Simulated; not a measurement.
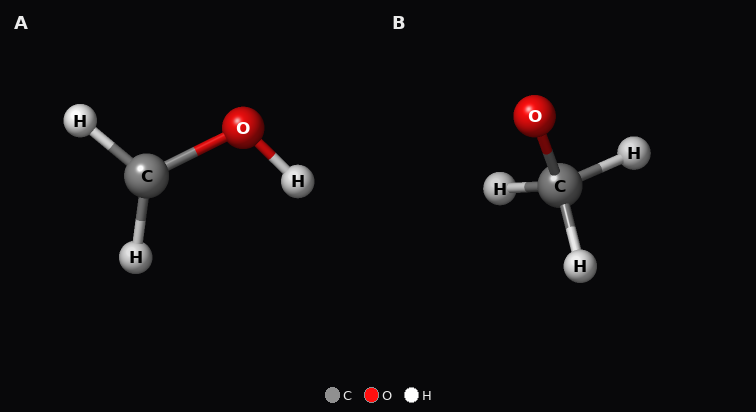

2 stationary structures of one formula. State: neutral, doublet. Geometries: PBE0-D4/def2-TZVP. Electronic energies: UHF-CCSD(T) (frozen core)/def2-TZVPP, without zero-point energy.

Rank them by energy, lowest first.

A is lowest; B lies 0.377 eV above it (a minimum).

Give E(B) − E(A) in eV at these levels too: PBE0-D4/def2-TZVPP; r2SCAN-D4/def2-TZVPP; PBE0-D4/def2-TZVP; ωB97M-V/def2-TZVPP; UHF-CCSD(T) (frozen core)/def2-TZVPP; PBE-D4/def2-TZVPP; B3LYP-D4/def2-TZVPP.

```csv
level,E(B) − E(A) (eV)
PBE0-D4/def2-TZVPP,+0.327
r2SCAN-D4/def2-TZVPP,+0.337
PBE0-D4/def2-TZVP,+0.295
ωB97M-V/def2-TZVPP,+0.345
UHF-CCSD(T) (frozen core)/def2-TZVPP,+0.377
PBE-D4/def2-TZVPP,+0.359
B3LYP-D4/def2-TZVPP,+0.303
```

Cost: 14 timed runs behind this (inputs of 5 atoms) took 0.5 to 16 s of wall time each (median 2.2 s), on 2 to 8 threads of Intel Xeon 6975P-C or Intel Xeon at 2.5 GHz. The hosts were shared, and the program was a development build.
